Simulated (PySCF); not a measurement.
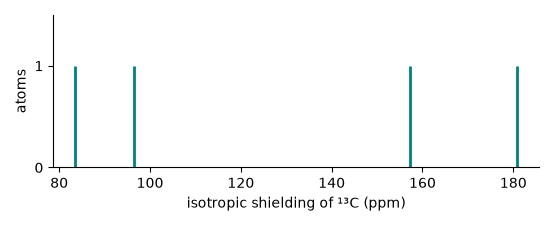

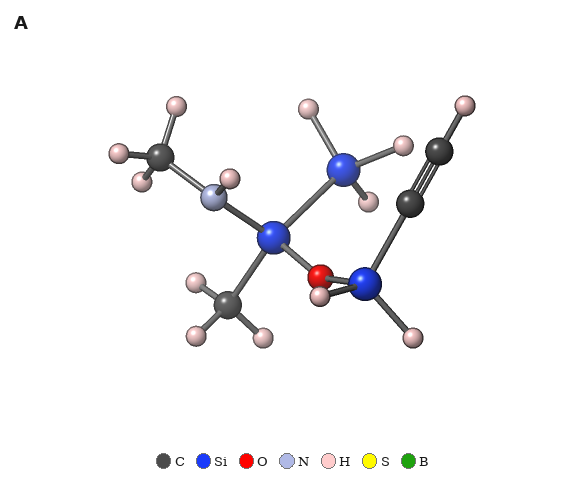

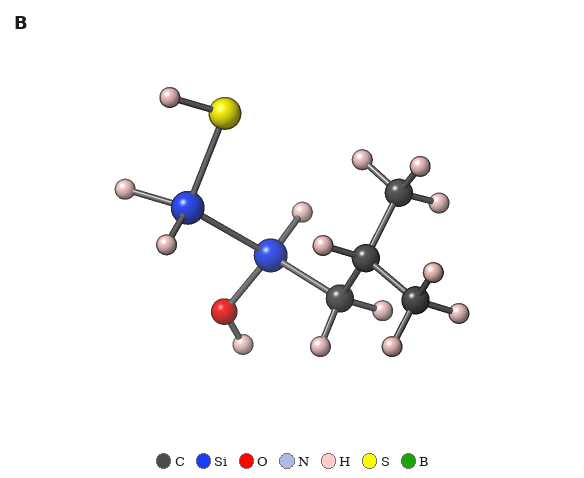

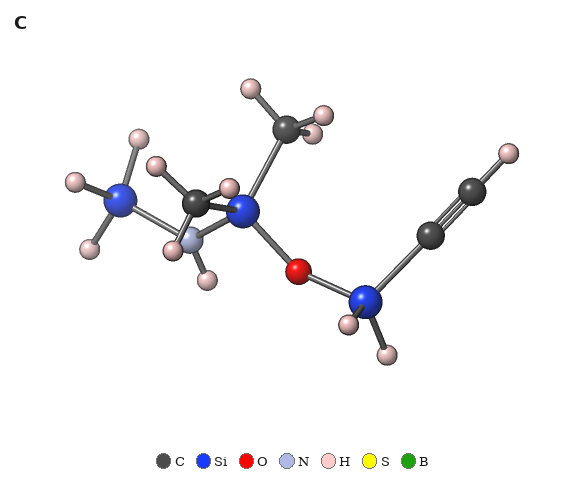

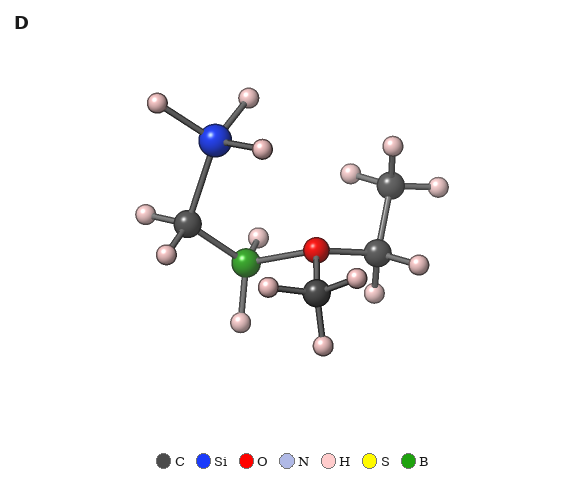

The sticks are computed shieldings of one of the molecules, for one fixed geometry (GFN2-xTB) with near-equal lines merged to their mean. Low shielding means a high chemical shift. Method: GIAO PBE0/pcSseg-1 NMR shielding, non-relativistic, gas phase (PySCF 2.14.0).

**Which molecule gives this pattern?**

A, `C#C[SiH2]O[Si@](C)([SiH3])NC`. Its 4 C atoms give lines at 83.5, 96.6, 157.3, 180.8 ppm.

The geometry is semi-empirical. Around B, Si such bond lengths and angles can be off by a tenth of an ångström or more and by several degrees, and values that hang on the shape move with them.

Run times: 4 timed runs behind this (PBE0/pcSseg-1 NMR shielding; inputs of 22 atoms) needed 70 s to 2.2 min of wall time each, on one thread of Arm Neoverse N1. The hosts were shared with other jobs, which can slow a run.
